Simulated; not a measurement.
## Scatterers in a linear Se chain

Wanted: T(E), conductance and thermopower of the chain with each of a few defects.

Program: an electronic-structure code. Level of theory: DFT LDA, plane waves, PAW; relaxation of a chain's period, in the first sound run; inputs show where later runs differ. Results are calculated unless marked as measured.

## 1. The structure

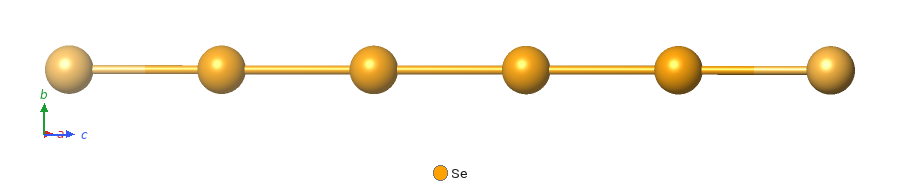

Start, viewed from the side, with the c axis across the page; selenium orange. 1×1×3 cells are drawn. Some periodic images of atoms are drawn too.

The cell holds 1 atom: 1 Se. Cell: a = 7.500 Å, b = 7.500 Å, c = 2.232 Å, α = 90.0°, β = 90.0°, γ = 90.0°. Vacuum lies along a and b. The structure's axis is c.

## 2. Relaxing the period

Band widths follow the bond lengths, so the chain is relaxed first. The atoms and the third cell vector are free; the box across stays fixed as vacuum. Moments are seeded so that a magnetic state can form if it lies lower. A Fermi-Dirac smearing is set since the result may be a metal. The pressure printed is a third of the stress's trace over the whole box, vacuum included; only the stress along the axis is relaxed.

The input, input.yaml:

```yaml
crystal:
  lattice:
    - [7.5, 0.0, 0.0]
    - [0.0, 7.5, 0.0]
    - [0.0, 0.0, 2.232]
  atoms:
    - { symbol: Se, position: [0.5, 0.5, 0.0], spin: 0.3 }
magnetization:
  spin_polarized: true
kpoints:
  mp_grid: { grid: [1, 1, 36] }
scf:
  occupations: { method: fermi_dirac, width: 0.05 }
hamiltonian:
  xc: lda
relax:
  cell: { fix: [a, b, alpha, beta, gamma] }
  max_steps: 60
```

On the command line:

```console
$ dft run input.yaml --threads 4 --pin off --max-ram 8192MiB --backend cpu --events-out ev --progress --plain --runs-dir out
```

Numbers of over 12 decimals in the logs are rounded to 6 here.

Output:

```text
Engine: dft, aarch64-unknown-linux-gnu
Pseudopotentials: kind: paw
Pseudopotential: Se, paw, valence charge 16, recommended cutoff 420 eV (normal), Se.paw
Functional definition: SPW92
  exchange = slater_x
  correlation = pw_c
Crystal: 1 atoms, lattice volume = 125.550 Å³
Basis set: ecut = 420 eV, 2463 PW (Γ)
Bands: 13, of which v1, the nominal top of the filled ones, is band 8 counted from 1 (7 counted from 0)
Symmetry: 16 space group operations
Space group: P4/mmm (ITA 123), of the structure as read, at distance tolerance 5.0e-5 Å
Magnetic group: BNS 123.339 (UNI 999), of the structure as read, at distance tolerance 5.0e-5 Å
k-points: 19 of 36
Non-local potential: Se, projectors of the file, l = 0: 2, l = 1: 2, l = 2: 3, l = 3: 1
PAW form: soft (Blöchl's): semilocal exchange-correlation on the pseudo side does not see the compensation charge
PAW frozen core: Se, regenerated for the run's functional, and the local potential with it (the file was generated under x = pbe(κ = 0.804, μ = 0.219515), c = pbe(β = 0.066725))
PAW one-centre angular grid: Se, 590 points (default); XC on 64 Gauss nodes
Initial density: superposition of atomic densities (neutral atoms: chi_scale 0, normalization atom)
Starting moments: Σ|m| = 0.3 μB on 1 of 1 site
Initial wavefunctions: pseudopotential atomic-orbital guess
Functional: x = slater, c = lda
iter 1 solved again at ethr=1.95e-4 eV; its pass at ethr=3.10e-3 eV (dr2=3.12e-2 eV) is discarded
SCF iter   1: F=—  HF=-5382.329963 eV  |F-HF|=—  |Δ(HF+E_count)|=         —  Δρ=1.11e-2 (↑1.11e-2 ↓1.05e-2)  dr2=3.13e-2  dr2_m=1.29e-1  M=0.037 μB ∫|m|=0.038 μB  β_m=0.30  ethr=1.95e-4  ⟨swp⟩=1.1  Hψ=3866  notcnv=0
preconditioner: auto → Resta (q_TF=auto, 1.935 Å⁻¹)  ε∞=1.4  [insulator: Δε(μ)=0.350 eV  Ē_g=11.419 eV  σ=0.050 eV  W_gap=0.58  n_scr=20 (ndim 8)  ℏωp=7.4 eV  f_vac=0.711  D(μ)=0.72/eV (n_scr^D=4)  ε∞_Penn≈1.4  vacuum switching on, ρ_ref=9.5e-3 e/Å³]
spin=Collinear: Resta preconditioning applied to the charge; magnetization (m = ρ↑ − ρ↓) channel mixes plain (no charge-response kernel on spin).
SCF iter   2: F=—  HF=-5382.329884 eV  |F-HF|=—  |Δ(HF+E_count)|=   7.95e-5  Δρ=7.77e-3 (↑7.77e-3 ↓7.32e-3)  dr2=1.16e-2  dr2_m=6.34e-2  M=0.031 μB ∫|m|=0.032 μB  β_m=0.30  ethr=1.95e-4  ⟨swp⟩=2.2  Hψ=644  notcnv=0
SCF iter   3: F=—  HF=-5382.330763 eV  |F-HF|=—  |Δ(HF+E_count)|=   8.79e-4  Δρ=5.31e-3 (↑5.31e-3 ↓5.14e-3)  dr2=3.01e-4  dr2_m=3.13e-2  M=0.025 μB ∫|m|=0.026 μB  β_m=0.30  ethr=7.27e-5  ⟨swp⟩=2.0  Hψ=784  notcnv=0
SCF iter   4: F=—  HF=-5382.332659 eV  |F-HF|=—  |Δ(HF+E_count)|=   1.90e-3  Δρ=3.69e-3 (↑3.64e-3 ↓3.69e-3)  dr2=2.10e-5  dr2_m=1.54e-2  M=0.021 μB ∫|m|=0.021 μB  β_m=0.30  ethr=1.88e-6  ⟨swp⟩=2.0  Hψ=884  notcnv=0
SCF iter   5: F=—  HF=-5382.333631 eV  |F-HF|=—  |Δ(HF+E_count)|=   9.72e-4  Δρ=2.60e-3 (↑2.56e-3 ↓2.60e-3)  dr2=3.98e-6  dr2_m=7.64e-3  M=0.017 μB ∫|m|=0.017 μB  β_m=0.30  ethr=1.31e-7  ⟨swp⟩=1.8  Hψ=663  notcnv=0
SCF iter   6: F=—  HF=-5382.334133 eV  |F-HF|=—  |Δ(HF+E_count)|=   5.02e-4  Δρ=1.82e-3 (↑1.81e-3 ↓1.82e-3)  dr2=1.36e-7  dr2_m=3.79e-3  M=0.014 μB ∫|m|=0.014 μB  β_m=0.30  ethr=2.49e-8  ⟨swp⟩=2.0  Hψ=802  notcnv=0
SCF iter   7: F=—  HF=-5382.334399 eV  |F-HF|=—  |Δ(HF+E_count)|=   2.67e-4  Δρ=1.28e-3 (↑1.28e-3 ↓1.28e-3)  dr2=2.74e-8  dr2_m=1.88e-3  M=0.011 μB ∫|m|=0.011 μB  β_m=0.30  ethr=6.25e-10  ⟨swp⟩=4.9  Hψ=1557  notcnv=0
Mixer restart at iter 7: flushing history
spin-set hold released at iteration 7 (site moments contracting): the magnetisation degrees of freedom join the quasi-Newton model from the next iteration; the mixer history was flushed
SCF iter   8: F=—  HF=-5382.334543 eV  |F-HF|=—  |Δ(HF+E_count)|=   1.44e-4  Δρ=9.03e-4 (↑9.03e-4 ↓9.03e-4)  dr2=1.52e-8  dr2_m=9.39e-4  M=0.009 μB ∫|m|=0.009 μB  β_m=0.65  ethr=1.71e-10  ⟨swp⟩=4.7  Hψ=1470  notcnv=0
SCF iter   9: F=—  HF=-5382.334721 eV  |F-HF|=—  |Δ(HF+E_count)|=   1.78e-4  Δρ=6.01e-5 (↑6.01e-5 ↓5.97e-5)  dr2=2.52e-9  dr2_m=4.13e-6  M=0.002 μB ∫|m|=0.002 μB  β_m=0.82  ethr=9.53e-11  ⟨swp⟩=5.4  Hψ=1709  notcnv=0
SCF iter  10: F=—  HF=-5382.334725 eV  |F-HF|=—  |Δ(HF+E_count)|=   4.51e-6  Δρ=2.72e-5 (↑2.70e-5 ↓2.72e-5)  dr2=8.20e-10  dr2_m=8.43e-7  M=0.001 μB ∫|m|=0.001 μB  β_m=0.91  ethr=1.58e-11  ⟨swp⟩=4.7  Hψ=1504  notcnv=0
SCF iter  11: F=—  HF=-5382.334726 eV  |F-HF|=—  |Δ(HF+E_count)|=   1.30e-6  Δρ=2.47e-6 (↑2.47e-6 ↓1.96e-6)  dr2=3.71e-9  dr2_m=5.11e-9  M=0.000 μB ∫|m|=0.000 μB  β_m=0.86  ethr=5.12e-12  ⟨swp⟩=4.6  Hψ=1445  notcnv=0
SCF iter  12: F=—  HF=-5382.334726 eV  |F-HF|=—  |Δ(HF+E_count)|=  7.20e-10  Δρ=7.43e-7 (↑5.67e-7 ↓7.43e-7)  dr2=4.82e-10  dr2_m=4.22e-10  M=0.000 μB ∫|m|=0.000 μB  β_m=0.79  ethr=5.12e-12  ⟨swp⟩=3.3  Hψ=1279  notcnv=0
SCF iter  13: F=-5382.334726 eV  HF=-5382.334726 eV  |F-HF|=5.00e-11  |Δ(HF+E_count)|=  4.37e-10  Δρ=1.15e-7 (↑9.16e-8 ↓1.15e-7)  dr2=1.38e-11  dr2_m=1.02e-11  M=0.000 μB ∫|m|=0.000 μB  ethr=3.01e-12  ⟨swp⟩=3.0  Hψ=1188  notcnv=0
WARN: the starting moments were not kept: the SCF closed with an absolute magnetisation of 4.3e-6 μB, where they sum to 0.3 μB in size (1 site). That is at most 0.1 of that sum. Measured as dr2_m measures the in/out step, that magnetisation stands 4.3e-12 eV from none, at or under the dr2_threshold of 1.0e-7 eV: it is no larger than a step whose dr2_m would equal this threshold. The system may hold no moment; this SC [...]
SCF 1 converged in 13 iterations: F = -5382.334726 eV  dr2 = 1.38e-11
  greatest PAW one-centre occupation: 1.000 electrons in one spin orbital (limit 2), on the Se atom at site 0 (counted from 0), in its partial waves of l = 2
relax step   1: F+E_penalty+E_count = -5382.33472637 eV  Δ(F+E_penalty+E_count) = +0.000e0 eV  max|allowed force component| = 0.000e0 eV/Å  Δτ_max = 0.0000 Å  P = +1.802 GPa  Ω = 125.550 Å³  fix = [a, b, alpha, beta, gamma]  reactions: a +0.077, b +0.077 GPa  (13 SCF iters, dr2 threshold 1.00e-7 eV, accepted)
Crystal: 1 atoms, lattice volume = 130.428 Å³
Basis set: ecut = 420 eV, 2527 PW (Γ)
Initial density: handed on by an earlier stage of this run
Starting moments: Σ|m| = 0.3 μB on 1 of 1 site; this step starts from the density that it was given
Initial wavefunctions: those handed on with the density
iter 1 solved again at ethr=4.47e-5 eV; its pass at ethr=3.10e-3 eV (dr2=7.16e-3 eV) is discarded
SCF iter   1: F=—  HF=-5382.424663 eV  |F-HF|=—  |Δ(HF+E_count)|=         —  Δρ=1.12e-3 (↑8.62e-4 ↓1.12e-3)  dr2=7.56e-3  dr2_m=1.25e-4  M=-0.002 μB ∫|m|=0.002 μB  β_m=0.30  ethr=4.47e-5  ⟨swp⟩=1.7  Hψ=3524  notcnv=0
[...]
SCF iter   4: F=-5382.423038 eV  HF=-5382.423038 eV  |F-HF|=1.91e-8  |Δ(HF+E_count)|=   1.67e-8  Δρ=4.83e-6 (↑4.83e-6 ↓3.79e-6)  dr2=1.85e-8  dr2_m=1.49e-8  M=-0.000 μB ∫|m|=0.000 μB  β_m=0.69  ethr=6.25e-10  ⟨swp⟩=4.1  Hψ=1506  notcnv=0
iter 5 did not close the SCF: its close was put off for a magnetic moment that had not settled (scf_convergence_deferred on its scf_iter line)
SCF iter   5: F=-5382.423038 eV  HF=-5382.423038 eV  |F-HF|=6.65e-10  |Δ(HF+E_count)|=   2.14e-8  Δρ=7.84e-7 (↑7.84e-7 ↓6.47e-7)  dr2=2.67e-10  dr2_m=5.05e-10  M=-0.000 μB ∫|m|=0.000 μB  β_m=0.75  ethr=1.16e-10  ⟨swp⟩=1.7  Hψ=1507  notcnv=0
iter 6 did not close the SCF: its close was put off for a magnetic moment that had not settled (scf_convergence_deferred on its scf_iter line)
SCF iter   6: F=-5382.423038 eV  HF=-5382.423038 eV  |F-HF|=5.37e-11  |Δ(HF+E_count)|=  7.99e-10  Δρ=2.43e-7 (↑2.43e-7 ↓2.22e-7)  dr2=2.40e-12  dr2_m=6.37e-11  M=-0.000 μB ∫|m|=0.000 μB  β_m=0.88  ethr=1.67e-12  ⟨swp⟩=1.1  Hψ=1297  notcnv=0
SCF iter   7: F=-5382.423038 eV  HF=-5382.423038 eV  |F-HF|=9.09e-13  |Δ(HF+E_count)|=  8.82e-11  Δρ=3.92e-8 (↑3.24e-8 ↓3.92e-8)  dr2=1.83e-13  dr2_m=1.46e-12  M=-0.000 μB ∫|m|=0.000 μB  ethr=1.00e-12  ⟨swp⟩=1.3  Hψ=1227  notcnv=0
the starting moments were not kept: the SCF closed with an absolute magnetisation of 1.7e-6 μB, where they sum to 0.3 μB in size (1 site). That is at most 0.1 of that sum. Measured as dr2_m measures the in/out step, that magnetisation stands 7.2e-13 eV from none, at or under the dr2_threshold of 1.0e-7 eV: it is no larger than a step whose dr2_m would equal this threshold.
SCF 3 converged in 7 iterations: F = -5382.423038 eV  dr2 = 1.83e-13
relax step   3: F+E_penalty+E_count = -5382.42303818 eV  Δ(F+E_penalty+E_count) = -1.990e-3 eV  max|allowed force component| = 0.000e0 eV/Å  Δτ_max = 0.0000 Å  P = +0.101 GPa  Ω = 131.190 Å³  energy of the carried Pulay correction = -2.132e-4 eV  fix = [a, b, alpha, beta, gamma]  reactions: a +0.079, b +0.079 GPa  (7 SCF iters, dr2 threshold 1.00e-7 eV, accepted)
[...]
relax step   4: F+E_penalty+E_count = -5382.42312192 eV  Δ(F+E_penalty+E_count) = -8.374e-5 eV  max|allowed force component| = 0.000e0 eV/Å  Δτ_max = 0.0000 Å  P = +0.055 GPa  Ω = 131.385 Å³  energy of the carried Pulay correction = -2.203e-4 eV  fix = [a, b, alpha, beta, gamma]  reactions: a +0.079, b +0.079 GPa  (6 SCF iters, dr2 threshold 5.20e-8 eV, accepted)
Initial wavefunctions: pseudopotential atomic-orbital guess (no wavefunctions were taken with the density)
iter 1 solved again at ethr=1.39e-7 eV; its pass at ethr=3.10e-3 eV (dr2=2.22e-5 eV) is discarded
SCF iter   1: F=—  HF=-5382.419446 eV  |F-HF|=—  |Δ(HF+E_count)|=         —  Δρ=1.91e-4 (↑1.91e-4 ↓1.91e-4)  dr2=5.24e-6  dr2_m=1.48e-12  M=-0.000 μB ∫|m|=0.000 μB  β_m=0.30  ethr=1.39e-7  ⟨swp⟩=3.2  Hψ=4334  notcnv=0
preconditioner: auto → Resta (q_TF=auto, 1.921 Å⁻¹)  ε∞=1.4  [insulator: Δε(μ)=0.376 eV  Ē_g=12.712 eV  σ=0.050 eV  W_gap=0.75  n_scr=20 (ndim 8)  ℏωp=7.9 eV  f_vac=0.718  D(μ)=0.85/eV (n_scr^D=4)  ε∞_Penn≈1.4  vacuum switching on, ρ_ref=1.2e-2 e/Å³]
spin=Collinear: Resta preconditioning applied to the charge; magnetization (m = ρ↑ − ρ↓) channel mixes plain (no charge-response kernel on spin).
SCF iter   2: F=—  HF=-5382.421123 eV  |F-HF|=—  |Δ(HF+E_count)|=   1.68e-3  Δρ=1.34e-4 (↑1.34e-4 ↓1.34e-4)  dr2=2.10e-6  dr2_m=9.60e-13  M=-0.000 μB ∫|m|=0.000 μB  β_m=0.54  ethr=3.27e-8  ⟨swp⟩=1.8  Hψ=558  notcnv=0
SCF iter   3: F=—  HF=-5382.423136 eV  |F-HF|=—  |Δ(HF+E_count)|=   2.01e-3  Δρ=2.55e-5 (↑2.55e-5 ↓2.55e-5)  dr2=1.18e-7  dr2_m=2.15e-13  M=-0.000 μB ∫|m|=0.000 μB  β_m=0.66  ethr=1.32e-8  ⟨swp⟩=2.7  Hψ=834  notcnv=0
SCF iter   4: F=—  HF=-5382.423321 eV  |F-HF|=—  |Δ(HF+E_count)|=   1.85e-4  Δρ=1.77e-6 (↑1.76e-6 ↓1.77e-6)  dr2=9.31e-9  dr2_m=3.68e-14  M=-0.000 μB ∫|m|=0.000 μB  β_m=0.64  ethr=7.38e-10  ⟨swp⟩=2.4  Hψ=788  notcnv=0
SCF iter   5: F=—  HF=-5382.423323 eV  |F-HF|=—  |Δ(HF+E_count)|=   2.24e-6  Δρ=3.51e-7 (↑3.50e-7 ↓3.51e-7)  dr2=1.10e-9  dr2_m=1.33e-14  M=-0.000 μB ∫|m|=0.000 μB  β_m=0.79  ethr=5.82e-11  ⟨swp⟩=2.2  Hψ=797  notcnv=0
SCF iter   6: F=-5382.423323 eV  HF=-5382.423323 eV  |F-HF|=5.18e-11  |Δ(HF+E_count)|=   5.38e-8  Δρ=2.56e-8 (↑2.56e-8 ↓2.45e-8)  dr2=4.50e-12  dr2_m=1.00e-15  M=-0.000 μB ∫|m|=0.000 μB  ethr=1.00e-12  ⟨swp⟩=4.8  Hψ=1963  notcnv=0
the starting moments were not kept: the SCF closed with an absolute magnetisation of 4.1e-8 μB, where they sum to 0.3 μB in size (1 site). That is at most 0.1 of that sum. Measured as dr2_m measures the in/out step, that magnetisation stands 4.1e-16 eV from none, at or under the dr2_threshold of 1.0e-11 eV: it is no larger than a step whose dr2_m would equal this threshold.
SCF 5 converged in 6 iterations: F = -5382.423323 eV  dr2 = 4.50e-12
relax step   5: F+E_penalty+E_count = -5382.42332346 eV  Δ(F+E_penalty+E_count) = -2.015e-4 eV  max|allowed force component| = 0.000e0 eV/Å  Δτ_max = 0.0000 Å  P = +0.054 GPa  Ω = 131.385 Å³  fix = [a, b, alpha, beta, gamma]  reactions: a +0.079, b +0.079 GPa  stress off target by 4.72e-3 GPa on what of the cell is left free  SCF on the basis re-selected at this cell (its energy is not comparable with the rows above)  (6 SCF iters)
basis re-selected at this cell: Δ(F+E_penalty+E_count) = -2.015e-4 eV, ΔP = -0.001 GPa vs the last step (what re-selecting the basis moved, of the pressure what is left beyond the Pulay correction that the steps carried, after the strain that the cell walked since its last selection, with what the two solves' SCF thresholds leave and, on support functions, any second-order correction that the steps lacked; it is no measure of the basis error at this ecutwfc). The dense FFT grid was sized anew with the basis: this SCF ran on 54×54×16 points, the steps before it on 54×54×15, so part of this shift can come from that change (see relax.cell in the input reference). [rest of the remark cut]
SCF converged after 6 iterations
Magnetization: -0.0000 μB (8.0000 up, 8.0000 down)
Absolute magnetization: 0.0000 μB (∫|ρ↑−ρ↓|, with the PAW one-centre terms)
Spin contamination: 0.0000 ħ² per cell (⟨S²⟩ above its minimum at these occupations)
Per-site moments (μB) at R_I (Å): [(-2.1000210012670574e-8, 0.963488)]
Free energy (F): -5382.423323 eV
Harris-Foulkes:  -5382.423323 eV  (|F-HF|=5.18e-11)
Internal energy: -5382.416817 eV  (E = F + TS)
E sigma→0 (E₀):  -5382.420070 eV
Entropy (-TS):   -0.006507 eV (-6.507 meV/atom)
Fermi energy:    -3.011503 eV
--- Per-component energies (eV) ---
  E_band       = -566.497716
  E_kinetic    = 117.552338
  E_local      = -4937.006945  (includes V_loc(G=0)·N_el)
  E_nonlocal   = -587.889733
  E_hartree    = 2362.669287
  E_xc         = -102.171789
  E_vxc        = -96.606376  (∫ρ·V_xc dr)
  E_paw        = -1827.629182  (= ΣΔE_a)
  E_vpaw       = 212.115198  (= ΣTr[D̂ρ^β])
  E_aug_tail   = -0.000618  (compensation charges beyond the density's cutoff)
  E_ewald      = -410.157536
  E_core_change = 2.217362  (= ΣΔE_core)
  E_smearing   = -0.006507  (= −TS)
  E_closure    = 0.000000  (closes the sum)
  Σ components = -5382.423323   (vs F -5382.423323, Δ=0.00e0)
--- Forces (eV/Å), atoms counted from 1 ---
  atom   1  Se    -0.00000000    -0.00000000     0.00000000
  max |Σ_I F_I| component: 2.78e-28 eV/Å
--- Stress (GPa, compression-positive) ---
        0.079030       0.000000       0.000000
        0.000000       0.079030       0.000000
        0.000000       0.000000       0.004718
  P = ⅓ Tr σ = 0.0543 GPa (0.543 kbar)
--- Relaxed structure (4 steps of the walk, 4 accepted, 1 SCFs on fresh bases) ---
  F+E_penalty+E_count = -5382.42332346 eV   max|allowed force component| = 0.000e0 eV/Å   (the final SCF, on the basis selected at the relaxed cell)
  cell:  # Å, volume = 131.3847 Å³
    - [7.5, 0.0, 0.0]
    - [0.0, 7.5, 0.0]
    - [0.0, 0.0, 2.335728]
  atoms:
    - { symbol: Se, position: [0.500000, 0.500000, 0.0] }
```

It took 5.9 s on 4 threads of Arm Neoverse V1, shared host; peak memory 0.37 GiB.

Relaxation path:

| step | energy less that of the first step (eV) | largest force component (eV/Å) | pressure (GPa) | volume (Å³) |
| --- | --- | --- | --- | --- |
| 1 | 0.0000 | 0.0000 | 1.80 | 125.55 |
| 2 | -0.0863 | 0.0000 | 0.29 | 130.43 |
| 3 | -0.0883 | 0.0000 | 0.10 | 131.19 |
| 4 | -0.0884 | 0.0000 | 0.05 | 131.38 |
| 5* | -0.0886 | 0.0000 | 0.05 | 131.38 |

Relaxation steps marked * repeat the geometry before them on a plane-wave basis chosen anew for their cell, so energy and pressure can jump there.

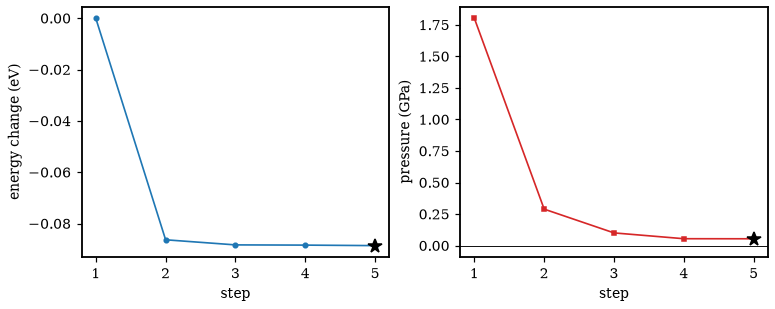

Energy and pressure along the relaxation. Stars mark steps on a basis chosen anew.

```csv
cell as run,before,after,change
c (Å),2.232,2.336,+4.6 %
```

Final coordinates:

```
Se
1.0
     7.50000    0.00000    0.00000
     0.00000    7.50000    0.00000
     0.00000    0.00000    2.33573
Se
1
Direct
  0.50000 0.50000 0.00000
```

Numbers from this step:

- energy at zero smearing: -5382.4201 eV
- cell length along the wire: 2.336 Å

The cell's length comes to 2.336 Å with no moment.

(Continued in part 2 of 5.)

[Logs are printed without paths, hosts, clocks, repeated set-up lines and the standing remarks that a program may print on its own settings, such as how far it seeks lower states.]

[Hosts, paths, dates, database ids (printed as entryN), source tags and the programs' standing remarks are cut or masked in the printed files.]
